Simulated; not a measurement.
# How the conductance of Ti/MgO/Al changes with thickness, part 5 of 6

Aim: the conductance of Ti/MgO/Al junctions as the barrier thickens. The lower electrode is Ti hcp(0001), the upper one Al fcc(111); the barrier is MgO rock salt(111) (O and Mg faces). In the first transport cell, after relaxation, the nearest pair of electrode and barrier is Ti–O at 1.83 Å, along the normal, at the lower face and Al–Mg at 2.95 Å, at a slant, at the upper one. All share a net of side 2.93 Å, which strains the lower electrode by +0.0 %, the upper one by +2.6 % and the barrier by -2.5 %, against typed lattice constants near PBE's. The first steps treat the bulk electrodes alone.

PBE DFT, plane waves, PAW files (the session's first sound run).

So far, transmission at the Fermi level (a spin, zone mean): step 5 (the open system: T(E)) 0.00105; step 6 (conductance, atomic planes in the barrier 4, gap between the electrodes 7.86 Å) 0.00973; step 7 (conductance on a fine mesh, 25 atoms) 0.00124. Also channels of the lower lead: step 5 0.593; step 7 0.667.

## Step 9: Conductance on a fine mesh, atomic planes in the barrier 12, gap between the electrodes 17.77 Å

Level of this step: PBE DFT, plane waves, PAW files; ballistic transmission by layer matching between semi-infinite leads.

System of this step: Ti/MgO/Al. The cell holds 31 atoms: 11 Ti, 6 O, 6 Mg and 8 Al. Cell: a = 2.930 Å, b = 2.930 Å, c = 71.079 Å, α = 90.0°, β = 90.0°, γ = 120.0°. Regions: left electrode, 11 atoms (11 Ti); barrier, 12 atoms (6 O and 6 Mg); right electrode, 8 atoms (8 Al). Vacuum lies along c.

Barrier layers are added or taken out in the middle, and the relaxed faces stay.

Input file input.yaml:

```yaml
crystal:
  lattice:
    - [2.93, 0.0, 0.0]
    - [-1.465, 2.5374544331, 0.0]
    - [0.0, 0.0, 71.0793375945]
  atoms:
    - { symbol: Ti, position: [0.0, 0.0, 0.098481503] }
    - { symbol: Ti, position: [0.33333333, 0.66666667, 0.1313102917] }
    - { symbol: Ti, position: [0.0, 0.0, 0.1641390804] }
    - { symbol: Ti, position: [0.33333333, 0.66666667, 0.1969678691] }
    - { symbol: Ti, position: [0.0, 0.0, 0.2297966578] }
    - { symbol: Ti, position: [0.33333333, 0.66666667, 0.2626254465] }
    - { symbol: Ti, position: [0.0, 0.0, 0.2954542352] }
    - { symbol: Ti, position: [0.33333333, 0.66666667, 0.3282830239] }
    - { symbol: Ti, position: [0.0, 0.0, 0.3611118126] }
    - { symbol: Ti, position: [0.33333333, 0.66666667, 0.3939406013] }
    - { symbol: Ti, position: [0.0, 0.0, 0.4269104048] }
    - { symbol: O, position: [0.0, 0.0, 0.4527226007] }
    - { symbol: Mg, position: [0.33333333, 0.66666667, 0.4682260208] }
    - { symbol: O, position: [0.66666667, 0.33333333, 0.4864551257] }
    - { symbol: Mg, position: [0.0, 0.0, 0.5031524907] }
    - { symbol: O, position: [0.33333333, 0.66666667, 0.5212929377] }
    - { symbol: Mg, position: [0.66666667, 0.33333333, 0.5379903027] }
    - { symbol: O, position: [0.0, 0.0, 0.5561307497] }
    - { symbol: Mg, position: [0.33333333, 0.66666667, 0.5728281146] }
    - { symbol: O, position: [0.66666667, 0.33333333, 0.5909685617] }
    - { symbol: Mg, position: [0.0, 0.0, 0.6076659266] }
    - { symbol: O, position: [0.33333333, 0.66666667, 0.6258063736] }
    - { symbol: Mg, position: [0.66666667, 0.33333333, 0.6428597905] }
    - { symbol: Al, position: [0.0, 0.0, 0.676892194] }
    - { symbol: Al, position: [0.33333333, 0.66666667, 0.7087340274] }
    - { symbol: Al, position: [0.66666667, 0.33333333, 0.7408647723] }
    - { symbol: Al, position: [0.0, 0.0, 0.7729955173] }
    - { symbol: Al, position: [0.33333333, 0.66666667, 0.8051262622] }
    - { symbol: Al, position: [0.66666667, 0.33333333, 0.8372570071] }
    - { symbol: Al, position: [0.0, 0.0, 0.869387752] }
    - { symbol: Al, position: [0.33333333, 0.66666667, 0.901518497] }
kpoints:
  mp_grid: { grid: [12, 12, 1] }
scf:
  occupations: { method: fermi_dirac, width: 0.1 }
  max_iter: 150
hamiltonian:
  xc: pbe
output:
  transmission:
    kmesh: [36, 36]
    e_range: [-0.26, 0.27]
    de: 0.0375
    leads: [[4, 6], [27, 28]]
```

Run with:

```
$ dft run input.yaml --threads 4 --pin off --max-ram 12288MiB --backend cpu --events-out ev --progress --plain --runs-dir out
```

Numbers of over 12 decimals in the logs are rounded to 6 here.

The program printed:

```text
[...]
Crystal: 31 atoms, lattice volume = 528.457 Å³
Basis set: ecut = 420 eV, 10197 PW (Γ)
Bands: 157, of which v1, the nominal top of the filled ones, is band 126 counted from 1 (125 counted from 0)
Symmetry: 6 space group operations
[...]
k-points: 19 of 144 (time reversal used)
[...]
channels       : 6.481481e-1 a spin
[...]
slowest decay  : 0.0106 /Å at (0.1389, 0.0833)
[...]
filled         : 26.7 meV over the level at which it is neutral
    channels       : 1.352623e0 a spin
[...]
slowest decay  : 0.0383 /Å at (0.3056, 0.3056)
  junction   : crystal 0 to crystal 1, 18.20 to 55.39 Å
    transmission   : 4.370333e-6 a spin
[...]
resistance     : 2.3241e2 Ω µm² beyond half of each lead's own
[key lines of the parts left out:]
SCF converged after 11 iterations
Free energy (F): -46758.716386 eV
Fermi energy:    8.537114 eV
```

It took 2.8 min on 4 threads of Intel Xeon Platinum 8488C (Sapphire Rapids), shared host; peak memory 2.6 GiB.

G = 4.3e9 S/m² (1/G = 232 Ω µm²), 0.025 times the step before of this kind. The largest error estimate is 84 %, from the leads' potential steps. In the worse lead the potential repeats within 53 meV, which the program flags as too much for a lead, so G carries that doubt.

## Step 10: Conductance, atomic planes in the barrier 14, gap between the electrodes 20.24 Å

System of this step: Ti/MgO/Al. The cell holds 33 atoms: 11 Ti, 7 O, 7 Mg and 8 Al. Its edges and angles: a = 2.930 Å, b = 2.930 Å, c = 73.556 Å, α = 90.0°, β = 90.0°, γ = 120.0°. Regions: left electrode, 11 atoms (11 Ti); barrier, 14 atoms (7 O and 7 Mg); right electrode, 8 atoms (8 Al). Vacuum lies along c.

Barrier layers are added or taken out in the middle, and the relaxed faces stay.

Input file input.yaml:

```yaml
crystal:
  lattice:
    - [2.93, 0.0, 0.0]
    - [-1.465, 2.5374544331, 0.0]
    - [0.0, 0.0, 73.5555861931]
  atoms:
    - { symbol: Ti, position: [0.0, 0.0, 0.0951661235] }
    - { symbol: Ti, position: [0.33333333, 0.66666667, 0.1268897311] }
    - { symbol: Ti, position: [0.0, 0.0, 0.1586133388] }
    - { symbol: Ti, position: [0.33333333, 0.66666667, 0.1903369464] }
    - { symbol: Ti, position: [0.0, 0.0, 0.222060554] }
    - { symbol: Ti, position: [0.33333333, 0.66666667, 0.2537841616] }
    - { symbol: Ti, position: [0.0, 0.0, 0.2855077692] }
    - { symbol: Ti, position: [0.33333333, 0.66666667, 0.3172313769] }
    - { symbol: Ti, position: [0.0, 0.0, 0.3489549845] }
    - { symbol: Ti, position: [0.33333333, 0.66666667, 0.3806785921] }
    - { symbol: Ti, position: [0.0, 0.0, 0.4125384672] }
    - { symbol: O, position: [0.0, 0.0, 0.4374816957] }
    - { symbol: Mg, position: [0.33333333, 0.66666667, 0.4524631932] }
    - { symbol: O, position: [0.66666667, 0.33333333, 0.4700786153] }
    - { symbol: Mg, position: [0.0, 0.0, 0.4862138635] }
    - { symbol: O, position: [0.33333333, 0.66666667, 0.5037436125] }
    - { symbol: Mg, position: [0.66666667, 0.33333333, 0.5198788607] }
    - { symbol: O, position: [0.0, 0.0, 0.5374086096] }
    - { symbol: Mg, position: [0.33333333, 0.66666667, 0.5535438578] }
    - { symbol: O, position: [0.66666667, 0.33333333, 0.5710736067] }
    - { symbol: Mg, position: [0.0, 0.0, 0.5872088549] }
    - { symbol: O, position: [0.33333333, 0.66666667, 0.6047386039] }
    - { symbol: Mg, position: [0.66666667, 0.33333333, 0.6208738521] }
    - { symbol: O, position: [0.0, 0.0, 0.638403601] }
    - { symbol: Mg, position: [0.33333333, 0.66666667, 0.6548829146] }
    - { symbol: Al, position: [0.66666667, 0.33333333, 0.6877696173] }
    - { symbol: Al, position: [0.0, 0.0, 0.7185394955] }
    - { symbol: Al, position: [0.33333333, 0.66666667, 0.749588559] }
    - { symbol: Al, position: [0.66666667, 0.33333333, 0.7806376225] }
    - { symbol: Al, position: [0.0, 0.0, 0.811686686] }
    - { symbol: Al, position: [0.33333333, 0.66666667, 0.8427357495] }
    - { symbol: Al, position: [0.66666667, 0.33333333, 0.873784813] }
    - { symbol: Al, position: [0.0, 0.0, 0.9048338765] }
kpoints:
  mp_grid: { grid: [12, 12, 1] }
scf:
  occupations: { method: fermi_dirac, width: 0.1 }
  max_iter: 150
hamiltonian:
  xc: pbe
output:
  transmission:
    kmesh: [36, 36]
    e_range: [-0.26, 0.27]
    de: 0.0375
    leads: [[4, 6], [29, 30]]
```

The program printed:

```text
[...]
Crystal: 33 atoms, lattice volume = 546.867 Å³
Basis set: ecut = 420 eV, 10565 PW (Γ)
Bands: 167, of which v1, the nominal top of the filled ones, is band 134 counted from 1 (133 counted from 0)
Symmetry: 6 space group operations
[...]
k-points: 19 of 144 (time reversal used)
[...]
channels       : 6.666667e-1 a spin
[...]
slowest decay  : 0.0248 /Å at (0.2222, 0.2222)
[...]
filled         : 26.7 meV over the level at which it is neutral
    channels       : 1.352623e0 a spin
[...]
slowest decay  : 0.0384 /Å at (0.3056, 0.3056)
  junction   : crystal 0 to crystal 1, 19.14 to 57.86 Å
    transmission   : 7.438264e-7 a spin
[...]
resistance     : 1.3521e3 Ω µm² beyond half of each lead's own
[key lines of the parts left out:]
SCF converged after 11 iterations
Free energy (F): -49252.814119 eV
Fermi energy:    8.636277 eV
```

Wall time 2.9 min (4 threads); peak memory 2.7 GiB.

G = 7.4e8 S/m² (1/G = 1352 Ω µm²), 0.17 times the step before of this kind. The largest error estimate is 18 %, from the leads' distance from neutrality. In the worse lead the potential repeats within 14 meV, which the program lets pass, though it still puts 13 % of error on the junction's conductance through them.

## Step 11: Conductance, atomic planes in the barrier 16, gap between the electrodes 22.72 Å

System of this step: Ti/MgO/Al. The cell holds 35 atoms: 11 Ti, 8 O, 8 Mg and 8 Al. Cell: a = 2.930 Å, b = 2.930 Å, c = 76.032 Å, α = 90.0°, β = 90.0°, γ = 120.0°. Regions: left electrode, 11 atoms (11 Ti); barrier, 16 atoms (8 O and 8 Mg); right electrode, 8 atoms (8 Al). Vacuum lies along c.

Barrier layers are added or taken out in the middle, and the relaxed faces stay.

Input file input.yaml:

```yaml
crystal:
  lattice:
    - [2.93, 0.0, 0.0]
    - [-1.465, 2.5374544331, 0.0]
    - [0.0, 0.0, 76.0318347917]
  atoms:
    - { symbol: Ti, position: [0.0, 0.0, 0.0920666984] }
    - { symbol: Ti, position: [0.33333333, 0.66666667, 0.1227571133] }
    - { symbol: Ti, position: [0.0, 0.0, 0.1534475282] }
    - { symbol: Ti, position: [0.33333333, 0.66666667, 0.184137943] }
    - { symbol: Ti, position: [0.0, 0.0, 0.2148283579] }
    - { symbol: Ti, position: [0.33333333, 0.66666667, 0.2455187728] }
    - { symbol: Ti, position: [0.0, 0.0, 0.2762091877] }
    - { symbol: Ti, position: [0.33333333, 0.66666667, 0.3068996026] }
    - { symbol: Ti, position: [0.0, 0.0, 0.3375900175] }
    - { symbol: Ti, position: [0.33333333, 0.66666667, 0.3682804324] }
    - { symbol: Ti, position: [0.0, 0.0, 0.3991026767] }
    - { symbol: O, position: [0.0, 0.0, 0.4232335398] }
    - { symbol: Mg, position: [0.33333333, 0.66666667, 0.4377271112] }
    - { symbol: O, position: [0.66666667, 0.33333333, 0.4547688242] }
    - { symbol: Mg, position: [0.0, 0.0, 0.4703785703] }
    - { symbol: O, position: [0.33333333, 0.66666667, 0.4873374003] }
    - { symbol: Mg, position: [0.66666667, 0.33333333, 0.5029471464] }
    - { symbol: O, position: [0.0, 0.0, 0.5199059764] }
    - { symbol: Mg, position: [0.33333333, 0.66666667, 0.5355157225] }
    - { symbol: O, position: [0.66666667, 0.33333333, 0.5524745525] }
    - { symbol: Mg, position: [0.0, 0.0, 0.5680842986] }
    - { symbol: O, position: [0.33333333, 0.66666667, 0.5850431286] }
    - { symbol: Mg, position: [0.66666667, 0.33333333, 0.6006528748] }
    - { symbol: O, position: [0.0, 0.0, 0.6176117047] }
    - { symbol: Mg, position: [0.33333333, 0.66666667, 0.6332214509] }
    - { symbol: O, position: [0.66666667, 0.33333333, 0.6501802808] }
    - { symbol: Mg, position: [0.0, 0.0, 0.6661228867] }
    - { symbol: Al, position: [0.33333333, 0.66666667, 0.6979385163] }
    - { symbol: Al, position: [0.66666667, 0.33333333, 0.7277062634] }
    - { symbol: Al, position: [0.0, 0.0, 0.7577441031] }
    - { symbol: Al, position: [0.33333333, 0.66666667, 0.7877819428] }
    - { symbol: Al, position: [0.66666667, 0.33333333, 0.8178197825] }
    - { symbol: Al, position: [0.0, 0.0, 0.8478576222] }
    - { symbol: Al, position: [0.33333333, 0.66666667, 0.8778954619] }
    - { symbol: Al, position: [0.66666667, 0.33333333, 0.9079333016] }
kpoints:
  mp_grid: { grid: [12, 12, 1] }
scf:
  occupations: { method: fermi_dirac, width: 0.1 }
  max_iter: 150
hamiltonian:
  xc: pbe
output:
  transmission:
    kmesh: [36, 36]
    e_range: [-0.26, 0.27]
    de: 0.0375
    leads: [[4, 6], [31, 32]]
```

The program printed:

```text
[...]
Crystal: 35 atoms, lattice volume = 565.277 Å³
Basis set: ecut = 420 eV, 10923 PW (Γ)
Bands: 177, of which v1, the nominal top of the filled ones, is band 142 counted from 1 (141 counted from 0)
Symmetry: 6 space group operations
[...]
k-points: 19 of 144 (time reversal used)
[...]
channels       : 6.481481e-1 a spin
[...]
slowest decay  : 0.0102 /Å at (0.1389, 0.0833)
[...]
filled         : 26.7 meV over the level at which it is neutral
    channels       : 1.352623e0 a spin
[...]
slowest decay  : 0.0383 /Å at (0.3056, 0.3056)
  junction   : crystal 0 to crystal 1, 18.20 to 60.34 Å
    transmission   : 1.339169e-7 a spin
[...]
resistance     : 7.6326e3 Ω µm² beyond half of each lead's own
[key lines of the parts left out:]
SCF converged after 11 iterations
Free energy (F): -51746.912368 eV
Fermi energy:    8.728931 eV
```

Wall time 3.2 min (4 threads); peak memory 2.9 GiB.

G = 1.3e8 S/m² (1/G = 7632 Ω µm²), 0.18 times the step before of this kind. Apart from band edges and resonances, the largest error estimate is 55 %, from the leads' potential steps. For edges and narrow resonances that could lie between the energies solved the program puts 117 %, while dropping every other energy moves G by 2.5 %. In the worse lead the potential repeats within 53 meV, which the program flags as too much for a lead, so G carries that doubt.

## Step 12: Conductance, atomic planes in the barrier 18, gap between the electrodes 25.2 Å

System of this step: Ti/MgO/Al. The cell holds 37 atoms: 11 Ti, 9 O, 9 Mg and 8 Al. Cell: a = 2.930 Å, b = 2.930 Å, c = 78.508 Å, α = 90.0°, β = 90.0°, γ = 120.0°. Regions: left electrode, 11 atoms (11 Ti); barrier, 18 atoms (9 O and 9 Mg); right electrode, 8 atoms (8 Al). Vacuum lies along c.

Barrier layers are added or taken out in the middle, and the relaxed faces stay.

Input file input.yaml:

```yaml
crystal:
  lattice:
    - [2.93, 0.0, 0.0]
    - [-1.465, 2.5374544331, 0.0]
    - [0.0, 0.0, 78.5080833903]
  atoms:
    - { symbol: Ti, position: [0.0, 0.0, 0.0891627932] }
    - { symbol: Ti, position: [0.33333333, 0.66666667, 0.1188851918] }
    - { symbol: Ti, position: [0.0, 0.0, 0.1486075905] }
    - { symbol: Ti, position: [0.33333333, 0.66666667, 0.1783299892] }
    - { symbol: Ti, position: [0.0, 0.0, 0.2080523879] }
    - { symbol: Ti, position: [0.33333333, 0.66666667, 0.2377747866] }
    - { symbol: Ti, position: [0.0, 0.0, 0.2674971853] }
    - { symbol: Ti, position: [0.33333333, 0.66666667, 0.297219584] }
    - { symbol: Ti, position: [0.0, 0.0, 0.3269419827] }
    - { symbol: Ti, position: [0.33333333, 0.66666667, 0.3566643814] }
    - { symbol: Ti, position: [0.0, 0.0, 0.3865144514] }
    - { symbol: O, position: [0.0, 0.0, 0.4098841952] }
    - { symbol: Mg, position: [0.33333333, 0.66666667, 0.4239206202] }
    - { symbol: O, position: [0.66666667, 0.33333333, 0.440424815] }
    - { symbol: Mg, position: [0.0, 0.0, 0.4555422092] }
    - { symbol: O, position: [0.33333333, 0.66666667, 0.4719661353] }
    - { symbol: Mg, position: [0.66666667, 0.33333333, 0.4870835294] }
    - { symbol: O, position: [0.0, 0.0, 0.5035074555] }
    - { symbol: Mg, position: [0.33333333, 0.66666667, 0.5186248496] }
    - { symbol: O, position: [0.66666667, 0.33333333, 0.5350487757] }
    - { symbol: Mg, position: [0.0, 0.0, 0.5501661699] }
    - { symbol: O, position: [0.33333333, 0.66666667, 0.5665900959] }
    - { symbol: Mg, position: [0.66666667, 0.33333333, 0.5817074901] }
    - { symbol: O, position: [0.0, 0.0, 0.5981314162] }
    - { symbol: Mg, position: [0.33333333, 0.66666667, 0.6132488103] }
    - { symbol: O, position: [0.66666667, 0.33333333, 0.6296727364] }
    - { symbol: Mg, position: [0.0, 0.0, 0.6447901305] }
    - { symbol: O, position: [0.33333333, 0.66666667, 0.6612140566] }
    - { symbol: Mg, position: [0.66666667, 0.33333333, 0.6766538116] }
    - { symbol: Al, position: [0.0, 0.0, 0.7074659343] }
    - { symbol: Al, position: [0.33333333, 0.66666667, 0.7362947673] }
    - { symbol: Al, position: [0.66666667, 0.33333333, 0.7653851739] }
    - { symbol: Al, position: [0.0, 0.0, 0.7944755805] }
    - { symbol: Al, position: [0.33333333, 0.66666667, 0.8235659871] }
    - { symbol: Al, position: [0.66666667, 0.33333333, 0.8526563937] }
    - { symbol: Al, position: [0.0, 0.0, 0.8817468003] }
    - { symbol: Al, position: [0.33333333, 0.66666667, 0.9108372068] }
kpoints:
  mp_grid: { grid: [12, 12, 1] }
scf:
  occupations: { method: fermi_dirac, width: 0.1 }
  max_iter: 150
hamiltonian:
  xc: pbe
output:
  transmission:
    kmesh: [36, 36]
    e_range: [-0.26, 0.27]
    de: 0.0375
    leads: [[4, 6], [33, 34]]
```

The program printed:

```text
[...]
Crystal: 37 atoms, lattice volume = 583.687 Å³
Basis set: ecut = 420 eV, 11279 PW (Γ)
Bands: 187, of which v1, the nominal top of the filled ones, is band 150 counted from 1 (149 counted from 0)
Symmetry: 6 space group operations
[...]
k-points: 19 of 144 (time reversal used)
[...]
channels       : 6.481481e-1 a spin
[...]
slowest decay  : 0.0105 /Å at (0.1389, 0.0833)
[...]
filled         : 26.9 meV over the level at which it is neutral
    channels       : 1.352623e0 a spin
[...]
slowest decay  : 0.0382 /Å at (0.3056, 0.3056)
  junction   : crystal 0 to crystal 1, 18.20 to 62.82 Å
    transmission   : 2.450688e-8 a spin
[...]
resistance     : 4.1719e4 Ω µm² beyond half of each lead's own
[key lines of the parts left out:]
SCF converged after 11 iterations
Free energy (F): -54241.011392 eV
Fermi energy:    8.815646 eV
```

It took 3.3 min on 4 threads; peak memory 3.2 GiB; 12 min of CPU time.

One spin. The transmission, zone mean by energy, zero at the Fermi level:

| energy (eV) | transmission, zone mean |
| --- | --- |
| -0.260 | 1.3e-9 |
| -0.223 | 1.7e-9 |
| -0.185 | 2.6e-9 |
| -0.147 | 4.6e-9 |
| -0.110 | 6.6e-9 |
| -0.072 | 1.1e-8 |
| -0.035 | 1.7e-8 |
| 0.003 | 2.5e-8 |
| 0.040 | 3.0e-8 |
| 0.077 | 3.6e-8 |
| 0.115 | 3.9e-8 |
| 0.152 | 4.3e-8 |
| 0.190 | 4.7e-8 |
| 0.228 | 5.1e-8 |
| 0.265 | 5.4e-8 |

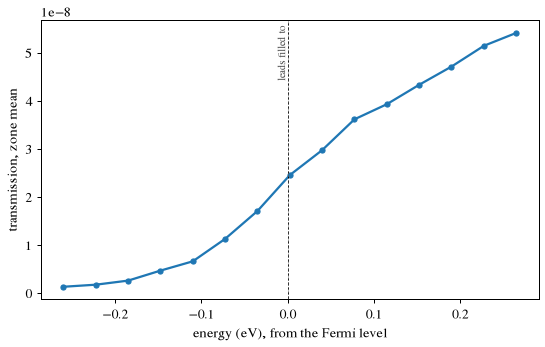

Transmission, zone mean against energy.

G = 2.4e7 S/m² (1/G = 41719 Ω µm²), 0.18 times the step before of this kind. Apart from band edges and resonances, the largest error estimate is 65 %, from the leads' potential steps. For edges and narrow resonances that could lie between the energies solved the program puts 27334 %, while dropping every other energy moves G by 3.9 %. In the worse lead the potential repeats within 53 meV, which the program flags as too much for a lead, so G carries that doubt.

## Step 13: Comparing the runs

Times are for 4 threads of Intel Xeon Platinum 8488C (Sapphire Rapids), shared host. The series side by side:

```csv
no.,gap between the electrodes (Å),junction conductance (S/m²),resistance-area product beyond the leads (Ω um²),time,memory (GiB)
1,7.86,9.92e12,0.09970,1.9 min,1.8
2,10.34,1.24e12,0.8083,2.1 min,2.0
3,12.82,1.73e11,5.790,2.4 min,2.2
4,17.77,4.30e9,232.4,2.8 min,2.6
5,20.24,7.40e8,1352,2.9 min,2.7
6,22.72,1.31e8,7633,3.2 min,2.9
7,25.2,23970000,41719,3.3 min,3.2
```

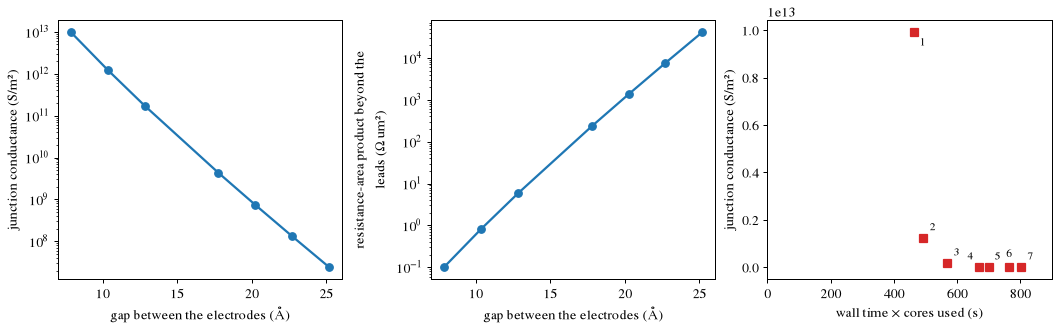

The series as plots; the last panel sets the first result against cost, with the runs numbered as in the table.

The runs together. Table of transmission, zone mean by energy, zero at the Fermi level:

| energy (eV) | 7.86 | 10.34 | 12.82 | 20.24 | 22.72 | 25.2 |
| --- | --- | --- | --- | --- | --- | --- |
| -0.260 | 0.00797 | 7.0e-4 | 6.5e-5 | 8.6e-8 | 1.0e-8 | 1.3e-9 |
| -0.223 | 0.00776 | 7.2e-4 | 7.1e-5 | 1.1e-7 | 1.3e-8 | 1.7e-9 |
| -0.185 | 0.00804 | 7.8e-4 | 8.3e-5 | 1.4e-7 | 1.9e-8 | 2.6e-9 |
| -0.147 | 0.00873 | 8.9e-4 | 1.0e-4 | 2.2e-7 | 3.1e-8 | 4.6e-9 |
| -0.110 | 0.00852 | 9.3e-4 | 1.1e-4 | 2.8e-7 | 4.3e-8 | 6.6e-9 |
| -0.072 | 0.00886 | 0.00103 | 1.3e-4 | 4.2e-7 | 6.8e-8 | 1.1e-8 |
| -0.035 | 0.00919 | 0.00112 | 1.5e-4 | 5.7e-7 | 9.7e-8 | 1.7e-8 |
| 0.003 | 0.00973 | 0.00124 | 1.7e-4 | 7.4e-7 | 1.3e-7 | 2.5e-8 |
| 0.040 | 0.00938 | 0.00125 | 1.8e-4 | 8.7e-7 | 1.6e-7 | 3.0e-8 |
| 0.077 | 0.0100 | 0.00124 | 1.9e-4 | 9.8e-7 | 1.9e-7 | 3.6e-8 |
| 0.115 | 0.0108 | 0.00127 | 2.0e-4 | 1.1e-6 | 2.0e-7 | 3.9e-8 |
| 0.152 | 0.0114 | 0.00131 | 2.0e-4 | 1.2e-6 | 2.2e-7 | 4.3e-8 |
| 0.190 | 0.0118 | 0.00127 | 2.0e-4 | 1.2e-6 | 2.4e-7 | 4.7e-8 |
| 0.228 | 0.0170 | 0.00175 | 2.4e-4 | 1.3e-6 | 2.6e-7 | 5.1e-8 |
| 0.265 | 0.0134 | 0.00122 | 2.0e-4 | 1.3e-6 | 2.6e-7 | 5.4e-8 |

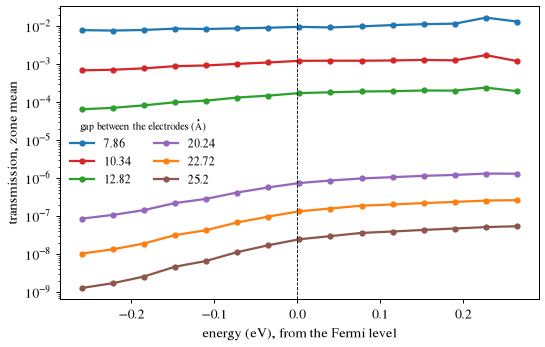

Transmission, zone mean, plotted against energy.

## Step 14: Decay with thickness

This step: Fit of the logarithm of the conductance against the barrier's thickness, from PBE DFT, plane waves, PAW files.

No new run: the logarithm is fitted against the thickness.

This step gave:

```yaml
decay_constant_of_the_conductance: 0.74 Å⁻¹
r_m_s_misfit_of_ln_g: 0.14
```

From the end points alone, β = ln(9.92e+12 / 2.4e+07) / 17.34 Å = 12.93 / 17.34 Å = 0.75 Å⁻¹. One end point carries an error estimate of 65 %; a factor of 1.6 on it would move β by 0.03 Å⁻¹.

[end of part 5 of 6]

[Logs are printed without paths, hosts, clocks, repeated set-up lines and the standing remarks that a program may print on its own settings, such as how far it seeks lower states.]

[Hosts, paths, dates, database ids (printed as entryN), source tags and the programs' standing remarks are cut or masked in the printed files.]
